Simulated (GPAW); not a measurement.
# Electron bands of GeBr₂

A single layer of GeBr₂ with a hexagonal cell, 3.5 Å from its lowest to its highest nuclei, with a = 3.942 Å in the plane. The plot shows bands taken from a PBE calculation by GPAW (a plane-wave cutoff of 450 eV). Dots are the computed points. Zero is the top of the valence band.

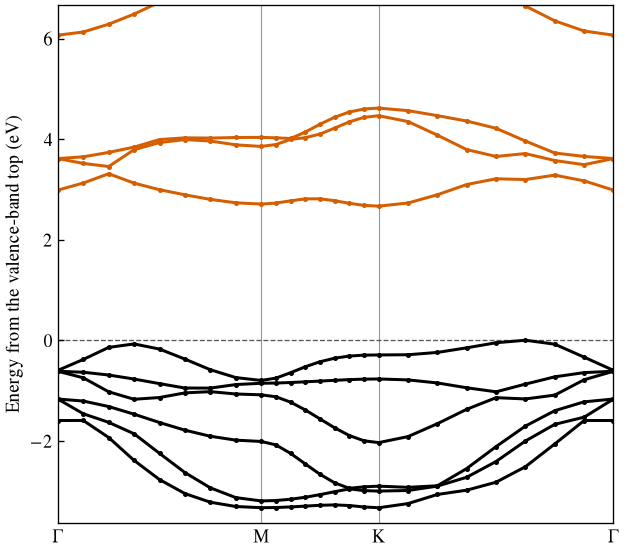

Along this path the valence-band top lies between Γ and K (about 37 % of the way from Γ) and the conduction-band bottom at K. The gap between them is 2.67 eV and indirect; the smallest vertical gap is 2.96 eV, at K. The uppermost set of filled bands, six in number, spans 3.3 eV on these lines. PBE as a rule gives too small a gap, so the measured one is probably larger. The run leaves out spin–orbit coupling, which splits some of these bands by up to a few tenths of an eV.

| point | highest filled (eV) | lowest empty (eV) | difference (eV) |
| --- | --- | --- | --- |
| Γ | −0.60 | 2.99 | 3.59 |
| M | −0.80 | 2.71 | 3.51 |
| K | −0.29 | 2.67 | 2.96 |

Measured cost of this study's runs, whether or not they are used above (GPAW, PBE, GeBr2, 3 atoms, cutoff 450 eV), all on 8 MPI ranks of Arm Neoverse V2, shared host:

| run | k-mesh | wall time |
| --- | --- | --- |
| SCF | 9×9×1 | 4.8 s |
| bands | – | 6.9 s |

Each time is that of one step. Some steps read the files of earlier runs, which need not all be listed here.
